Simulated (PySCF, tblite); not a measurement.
**C₆H₈ClFGe: geometry, infrared bands and NMR shifts**

What infrared bands and NMR shifts should C₆H₈ClFGe (`C#C[C@@]1(Cl)[GeH2][CH2]C[C@H]1F`) show?

Programs: tblite 0.8.0 and PySCF 2.14.0, with density-fitted response routines of our own. Each step states its level of theory. These are calculated values for one molecule in the gas phase, unless marked as measured. Atoms count from 0, in the outputs and in this text.

## (1) Starting geometry

17 atoms, charge 0, multiplicity 1; geometry from: force field or distance geometry start.

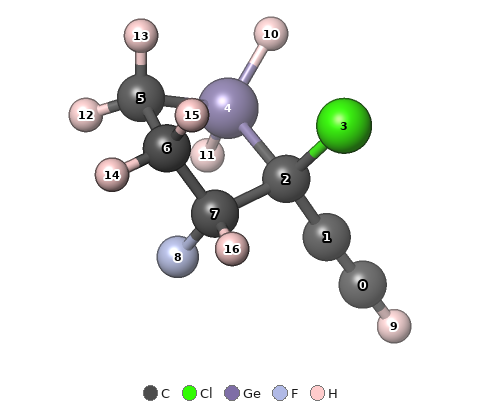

The starting geometry (carbon dark grey, chlorine green, germanium purple, fluorine light blue, hydrogen pink), atoms numbered; sticks join atoms by distance.

## (2) Relaxing the molecule with GFN2-xTB

What the job is given:

```
{"job": {"kind": "relax", "xc": "GFN2-xTB", "basis": "xTB"}, "charge": 0, "multiplicity": 1}
C      3.310200     0.347500     0.291900
C      2.154400     0.020600     0.374900
C      0.779400    -0.400300     0.520700
Cl     0.515000    -1.675600     1.687200
Ge    -0.398800     1.135900     0.913100
C     -1.885700     0.445700    -0.155300
C     -1.311400    -0.843300    -0.662600
C      0.165600    -0.716100    -0.845600
F      0.516000     0.342400    -1.670600
H      4.326000     0.646200     0.219600
H     -0.695900     1.277800     2.389900
H      0.274000     2.368900     0.277700
H     -2.195100     1.157300    -0.935900
H     -2.696600     0.275400     0.583900
H     -1.751700    -0.965500    -1.690400
H     -1.648400    -1.726200    -0.084300
H      0.536000    -1.678700    -1.224100
```

Started as:

```console
$ OMP_NUM_THREADS=1 python probes_run.py task.json out
```

One launch serves the whole session: the jobs run in the order shown.

Output:

```text
step      E/eV     max force
  0    -763.12130    2.988
  1    -763.34651    0.925
  2    -763.42328    1.815
  3    -763.43568    3.096
  4    -763.49716    0.433
  5    -763.51025    0.332
  6    -763.52682    0.324
  7    -763.53432    0.284
  8    -763.54410    0.238
  9    -763.54914    0.207
 10    -763.55293    0.164
 11    -763.55612    0.161
 12    -763.55958    0.177
 13    -763.56255    0.132
 14    -763.56477    0.113
 15    -763.56636    0.117
 16    -763.56772    0.099
 17    -763.56911    0.084
 18    -763.57053    0.087
 19    -763.57194    0.095
 20    -763.57336    0.103
 21    -763.57486    0.099
 22    -763.57660    0.099
 23    -763.57869    0.107
 24    -763.58083    0.123
 25    -763.58249    0.087
 26    -763.58358    0.083
 27    -763.58449    0.070
 28    -763.58551    0.087
 29    -763.58643    0.076
 30    -763.58701    0.052
 31    -763.58735    0.049
 32    -763.58767    0.049
 33    -763.58808    0.065
 34    -763.58856    0.068
 35    -763.58895    0.052
 36    -763.58920    0.035
 37    -763.58938    0.032
 38    -763.58956    0.034
 39    -763.58976    0.041
 40    -763.58994    0.040
 41    -763.59010    0.031
 42    -763.59023    0.028
 43    -763.59031    0.021
 44    -763.59036    0.022
 45    -763.59040    0.018
 46    -763.59044    0.024
 47    -763.59049    0.026
 48    -763.59053    0.020
 49    -763.59056    0.010
 50    -763.59057    0.008
```

The steps of the relaxation: (not every step is listed)

| step | energy from step 0 (eV) | largest force (eV/Å) |
| --- | --- | --- |
| 0 | 0.0000 | 2.9876 |
| 1 | -0.2252 | 0.9247 |
| 2 | -0.3020 | 1.8149 |
| 3 | -0.3144 | 3.0964 |
| 4 | -0.3759 | 0.4330 |
| 5 | -0.3890 | 0.3317 |
| 6 | -0.4055 | 0.3244 |
| 7 | -0.4130 | 0.2843 |
| 8 | -0.4228 | 0.2380 |
| 11 | -0.4348 | 0.1608 |
| 14 | -0.4435 | 0.1131 |
| 17 | -0.4478 | 0.0839 |
| 20 | -0.4521 | 0.1032 |
| 23 | -0.4574 | 0.1067 |
| 26 | -0.4623 | 0.0835 |
| 29 | -0.4651 | 0.0761 |
| 32 | -0.4664 | 0.0494 |
| 35 | -0.4676 | 0.0516 |
| 38 | -0.4683 | 0.0341 |
| 41 | -0.4688 | 0.0310 |
| 44 | -0.4691 | 0.0221 |
| 45 | -0.4691 | 0.0183 |
| 46 | -0.4691 | 0.0236 |
| 47 | -0.4692 | 0.0257 |
| 48 | -0.4692 | 0.0198 |
| 49 | -0.4693 | 0.0101 |
| 50 | -0.4693 | 0.0081 |

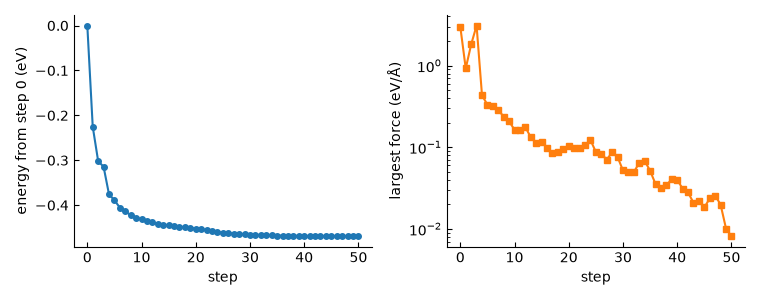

Energy and force, step by step.

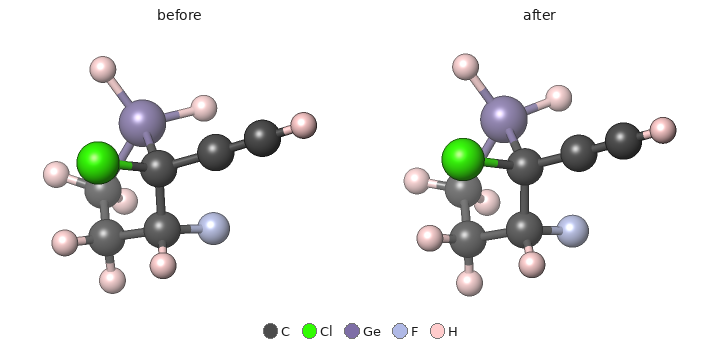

The geometry before (left) and after (right).

Distances of close pairs at the start and the end, largest changes first:

| bond | before (Å) | after (Å) | change (Å) |
| --- | --- | --- | --- |
| C2–Cl3 | 1.748 | 1.798 | +0.050 |
| Ge4–H11 | 1.542 | 1.504 | -0.038 |
| C6–H14 | 1.125 | 1.091 | -0.034 |
| C5–C6 | 1.500 | 1.533 | +0.033 |
| Ge4–C5 | 1.957 | 1.988 | +0.032 |
| C2–Ge4 | 1.975 | 2.006 | +0.031 |
| C6–C7 | 1.494 | 1.523 | +0.029 |
| C5–H13 | 1.110 | 1.088 | -0.022 |

The end geometry stands in the next job.

## (3) Harmonic vibrations with GFN2-xTB

What the job is given:

```
{"job": {"kind": "ir", "xc": "GFN2-xTB", "basis": "xTB"}, "charge": 0, "multiplicity": 1}
C      3.373438     0.211199     0.293132
C      2.196317    -0.004765     0.356087
C      0.796438    -0.271285     0.464389
Cl     0.544777    -1.566158     1.686780
Ge    -0.441916     1.230962     0.949695
C     -1.908766     0.437019    -0.132873
C     -1.334299    -0.869962    -0.691282
C      0.171265    -0.713143    -0.855163
F      0.389396     0.345861    -1.729086
H      4.400501     0.413910     0.228590
H     -0.640762     1.284423     2.437526
H      0.070057     2.555856     0.456328
H     -2.158986     1.112850    -0.950277
H     -2.819098     0.253731     0.434122
H     -1.781494    -1.113451    -1.656095
H     -1.515792    -1.700082    -0.009223
H      0.651926    -1.594935    -1.292560
```

Output:

```text
mode    cm-1     km/mol
  1      65.4      1.34
  2      98.1      0.48
  3     119.3      1.45
  4     126.6      1.60
  5     168.5      5.53
  6     200.3      3.30
  7     318.5      6.85
  8     335.2      7.51
  9     352.0      0.75
 10     371.7      7.92
 11     422.9     23.28
 12     430.2      3.31
 13     501.1      8.22
 14     540.7     11.08
 15     563.1     21.79
 16     597.8    143.63
 17     636.8     12.82
 18     658.6     16.70
 19     667.4     84.58
 20     760.8     23.76
 21     805.5    167.33
 22     817.0     35.62
 23     886.1     32.46
 24     920.8      6.07
 25     987.1     20.99
 26    1024.0     15.19
 27    1074.1     15.47
 28    1120.7      6.33
 29    1135.8     22.28
 30    1157.8      6.93
 31    1234.3      2.44
 32    1258.0     14.97
 33    1263.8     15.15
 34    1310.1      1.23
 35    1446.1      1.89
 36    1470.1     12.23
 37    1955.3    180.77
 38    2028.5    457.50
 39    2267.5      9.88
 40    2932.7     39.58
 41    2979.4      9.56
 42    2992.1     40.23
 43    3000.1     14.92
 44    3009.8     32.87
 45    3396.5     10.58
```

The strongest bands and the atoms that carry them (share of the mass-weighted mode):

| cm⁻¹ | km/mol | atoms |
| --- | --- | --- |
| 598 | 143.6 | H10 47 %, H11 37 % |
| 667 | 84.6 | C5 15 %, H9 13 %, H12 12 %, C6 12 % |
| 806 | 167.3 | H10 50 %, H11 45 % |
| 817 | 35.6 | C2 61 % |
| 1955 | 180.8 | H11 59 %, H10 40 % |
| 2028 | 457.5 | H10 58 %, H11 40 % |
| 2933 | 39.6 | H16 93 % |
| 2992 | 40.2 | H14 74 %, H12 13 % |

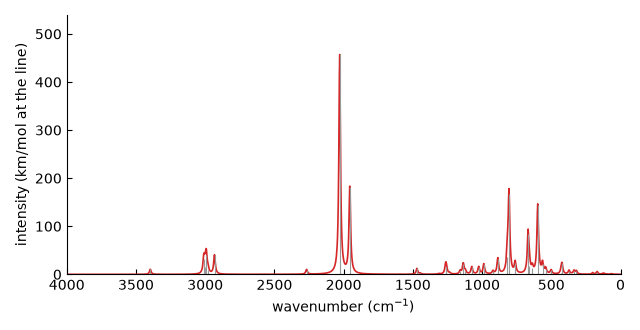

The infrared spectrum from these modes, unscaled. Lines are broadened to a width of 14 cm⁻¹ (Lorentzian).

## (4) Nuclear shieldings: PBE0/pcSseg-1

Settings changed since step 3:

```diff
@@ -1,2 +1,2 @@
-{"job": {"kind": "ir", "xc": "GFN2-xTB", "basis": "xTB"}, "charge": 0, "multiplicity": 1}
+{"job": {"kind": "nmr", "xc": "PBE0", "basis": "pcSseg-1"}, "charge": 0, "multiplicity": 1}
 C      3.373438     0.211199     0.293132
```

Method: GIAO PBE0/pcSseg-1 NMR shielding, non-relativistic, gas phase.

Output:

```text
coarse grid: 69888 points
cycle   1  E = -2869.2429156272  dE =  5.867e-01  |g| = 1.029e+00  |ddm| = 4.214e+00
cycle   2  E = -2869.1639945805  dE =  7.892e-02  |g| = 1.192e+00  |ddm| = 1.578e+00
cycle   3  E = -2869.3444864332  dE = -1.805e-01  |g| = 2.327e-01  |ddm| = 1.105e+00
cycle   4  E = -2869.3534190041  dE = -8.933e-03  |g| = 1.182e-01  |ddm| = 2.978e-01
cycle   5  E = -2869.3563950537  dE = -2.976e-03  |g| = 3.062e-02  |ddm| = 9.828e-02
cycle   6  E = -2869.3565755193  dE = -1.805e-04  |g| = 5.881e-03  |ddm| = 2.835e-02
cycle   7  E = -2869.3565814622  dE = -5.943e-06  |g| = 1.492e-03  |ddm| = 6.822e-03
final grid: 146616 points
cycle   8  E = -2869.3566183035  dE =  4.157e-08  |g| = 1.770e-03  |ddm| = 4.611e-03
cycle   9  E = -2869.3566177019  dE =  6.016e-07  |g| = 2.468e-03  |ddm| = 3.990e-03
cycle  10  E = -2869.3566189292  dE = -1.227e-06  |g| = 4.332e-04  |ddm| = 2.332e-03
cycle  11  E = -2869.3566189713  dE = -4.208e-08  |g| = 1.098e-04  |ddm| = 3.928e-04
cycle  12  E = -2869.3566189741  dE = -2.844e-09  |g| = 1.181e-05  |ddm| = 1.216e-04
cycle  13  E = -2869.3566189741  dE = -2.001e-11  |g| = 4.189e-06  |ddm| = 1.430e-05
converged SCF energy = -2869.3566189741

GIAO shielding tensors (ppm)
atom      isotropic    diamagn.    paramagn.     s11        s22        s33       span
  0 C      101.729     259.280    -157.551     34.974     46.250    223.962    188.988
  1 C       99.677     249.260    -149.583     -5.585      2.084    302.533    308.118
  2 C      133.834     245.856    -112.022    115.650    127.952    157.900     42.250
  3 Cl     714.381    1146.179    -431.798    483.855    636.687   1022.599    538.744
  4 Ge    1387.626    2752.655   -1365.029   1290.404   1357.750   1514.725    224.321
  5 C      179.555     248.393     -68.838    158.168    183.928    196.569     38.401
  6 C      153.822     247.023     -93.201    133.433    155.525    172.508     39.074
  7 C       82.509     241.601    -159.092     59.912     74.152    113.463     53.552
  8 F      365.429     475.367    -109.938    327.999    358.873    409.415     81.416
  9 H       29.382      34.392      -5.009     24.430     24.595     39.122     14.693
 10 H       27.160      27.996      -0.835     20.467     22.435     38.580     18.113
 11 H       26.905      27.906      -1.002     20.317     21.515     38.883     18.565
 12 H       30.195      28.723       1.471     25.010     26.669     38.904     13.894
 13 H       30.405      28.004       2.401     25.045     26.870     39.300     14.255
 14 H       29.347      28.395       0.952     23.687     27.116     37.240     13.553
 15 H       29.344      29.266       0.078     24.067     28.984     34.980     10.913
 16 H       26.734      28.908      -2.174     24.171     25.880     30.150      5.978
```

Wall time 2.7 min (1 thread of Intel Xeon at 2.50GHz, shared host); peak memory 0.99 GiB.

Shifts follow as δ = σ(reference) − σ, with reference shieldings (ppm) from runs at the same level and on the same kind of geometry: ¹H TMS 31.72, ¹³C TMS 186.9, ¹⁹F CFCl3 170.9, ⁷³Ge GeMe4 1331, ³⁵Cl HCl 950. The references are single molecules in the gas phase, so shifts against H2O, NH3, PH3, H3PO4 or CFCl3 are not on the usual liquid scales and can be off by tens of ppm.

| atoms | environment | σ (ppm) | δ (ppm) |
| --- | --- | --- | --- |
| C7 | sp3 CH bonded to F | 82.5 | 104.4 |
| C1 | alkyne carbon | 99.7 | 87.2 |
| C0 | terminal alkyne carbon | 101.7 | 85.2 |
| C2 | propargylic fully substituted sp3 carbon bonded to Cl and Ge | 133.8 | 53.1 |
| C6 | sp3 CH2 in a ring | 153.8 | 33.1 |
| C5 | sp3 CH2 bonded to Ge | 179.6 | 7.4 |
| H16 | hydrogen on an sp3 CH bonded to F | 26.73 | 4.98 |
| H11 | hydrogen on a germanium bonded to 2 C, in a 5-membered ring | 26.90 | 4.81 |
| H10 | hydrogen on a germanium bonded to 2 C, in a 5-membered ring | 27.16 | 4.56 |
| H15 | hydrogen on an sp3 CH2 in a ring | 29.34 | 2.37 |
| H14 | hydrogen on an sp3 CH2 in a ring | 29.35 | 2.37 |
| H9 | hydrogen on a terminal alkyne carbon | 29.38 | 2.33 |
| H12 | hydrogen on an sp3 CH2 bonded to Ge | 30.19 | 1.52 |
| H13 | hydrogen on an sp3 CH2 bonded to Ge | 30.41 | 1.31 |
| Cl3 | chlorine bonded to C | 714 | 235 |
| Ge4 | germanium bonded to 2 C, 2 H, in a 5-membered ring | 1388 | -57 |
| F8 | fluorine on an sp3 carbon | 365.4 | -194.5 |

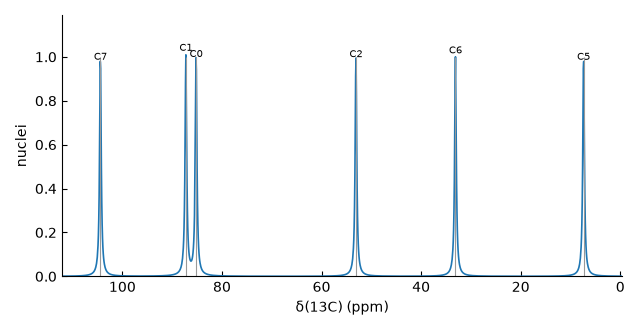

¹³C lines at the computed shifts, without couplings. Lines are broadened to a width of 0.39 ppm (Lorentzian).

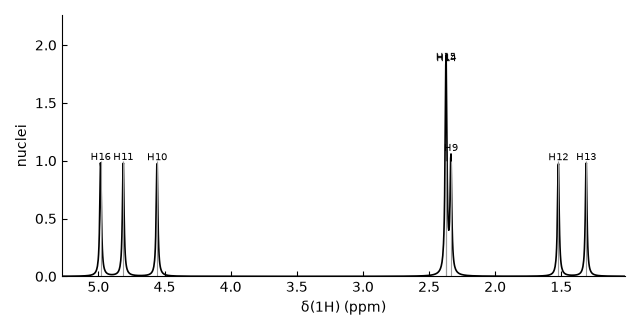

¹H lines at the computed shifts, without couplings. Lines are broadened to a width of 0.01 ppm (Lorentzian).

Charges from the same density, by scheme (e):

| atoms | Mulliken | IAO | Hirshfeld | ESP fit |
| --- | --- | --- | --- | --- |
| C0 | -0.42 | -0.22 | -0.10 | -0.41 |
| C1 | 0.68 | -0.03 | -0.07 | 0.09 |
| C2 | -0.89 | -0.21 | -0.03 | -0.17 |
| Cl3 | -0.03 | -0.09 | -0.03 | -0.07 |
| Ge4 | 0.57 | 0.64 | 0.33 | 0.40 |
| C5 | -0.47 | -0.50 | -0.15 | -0.34 |
| C6 | -0.14 | -0.27 | -0.09 | -0.07 |
| C7 | 0.27 | 0.18 | 0.05 | 0.00 |
| F8 | -0.33 | -0.32 | -0.09 | -0.15 |

ESP fit charges:

C0 -0.41; C1 0.09; C2 -0.17; Cl3 -0.07; Ge4 0.40; C5 -0.34; C6 -0.07; C7 0.00; F8 -0.15; H9 0.30; H10 -0.06; H11 -0.05; H12 0.12; H13 0.12; H14 0.09; H15 0.07; H16 0.15

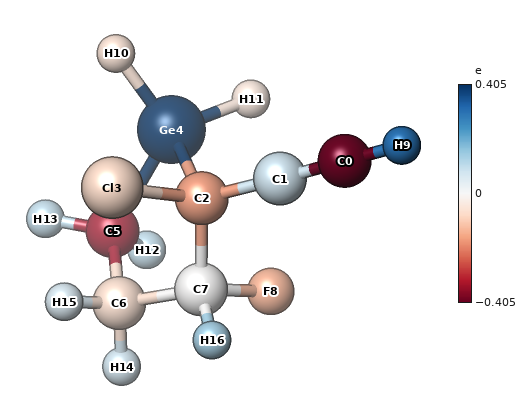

ESP fit charges, as colours on the atoms.

Mayer bond orders: C0–C1 2.36, C1–C2 0.81, C2–Cl3 1.10, C2–Ge4 0.73, Ge4–C5 0.96, C5–C6 0.98, C6–C7 1.03, C7–F8 0.85, C7–C2 0.90.

Ring of atoms C2, Ge4, C5, C6, C7: NICS(0) -5.4, NICS(1) -4.8, NICS(1)zz -4.8 ppm (means of both faces).

The fields below are evaluated on a grid from the run's orbitals.

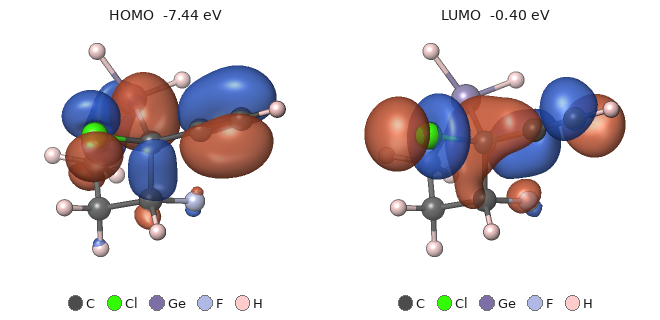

Frontier orbitals at PBE0/pcSseg-1; each surface holds 70 % of the orbital's density, blue and red mark the sign.

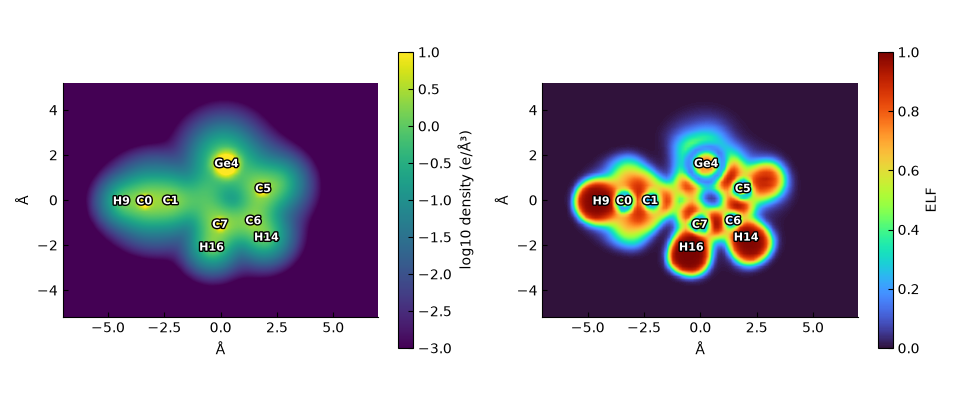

Density (left) and ELF (right) in a plane through or near 9 of the atoms.

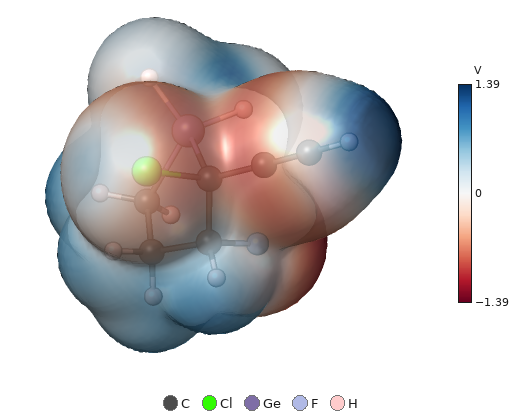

Electrostatic potential on the surface of density 0.002 e/bohr³; red is low, blue high. It runs from -1.00 V near F8 to 1.39 V near H9.

## (5) Results

```
                                 quantity                                               value
strongest single infrared mode (GFN2-xTB)                               2028 cm⁻¹, 458 km/mol
             zero-point energy (GFN2-xTB)                                       72.1 kcal/mol
   ¹³C shifts against TMS (PBE0/pcSseg-1)              104.4, 87.2, 85.2, 53.1, 33.1, 7.4 ppm
    ¹H shifts against TMS (PBE0/pcSseg-1)  4.98, 4.81, 4.56, 2.37, 2.37, 2.33, 1.52, 1.31 ppm
  ³⁵Cl shifts against HCl (PBE0/pcSseg-1)                                             235 ppm
⁷³Ge shifts against GeMe4 (PBE0/pcSseg-1)                                             -57 ppm
 ¹⁹F shifts against CFCl3 (PBE0/pcSseg-1)                                          -194.5 ppm
    surface potential, least and greatest                                  -1.00 V and 1.39 V
```

In words: The optimisation took 50 steps and gained 0.469 eV; among the close pairs (by a distance rule), C2–Cl3 changed most, from 1.748 to 1.798 Å. All 45 modes are real, so the xTB geometry is a minimum. The strongest single mode, at 2028 cm⁻¹, moves mainly H10 and H11. Unscaled tight-binding wavenumbers are off by several per cent, some by more. Its intensities can rank the bands wrongly. C7 (sp3 CH bonded to F) lies farthest downfield among carbon, at 104.4 ppm; deshielded by the electronegative neighbour. The most deshielded hydrogen is H16 (hydrogen on an sp3 CH bonded to F), at 4.98 ppm: its carbon carries F, hence the downfield position. At PBE0/pcSseg-1: Shielding is most anisotropic at Cl3 (span 539 ppm, paramagnetic term -432 ppm). By nearest atom (PBE0/pcSseg-1), the HOMO sits on C0 28 %; C1, C2 about 16 % each and the LUMO on Cl3 32 %; C2 23 %. Spin-orbit coupling is left out, which matters for shieldings and couplings at and beside the heavy atoms.
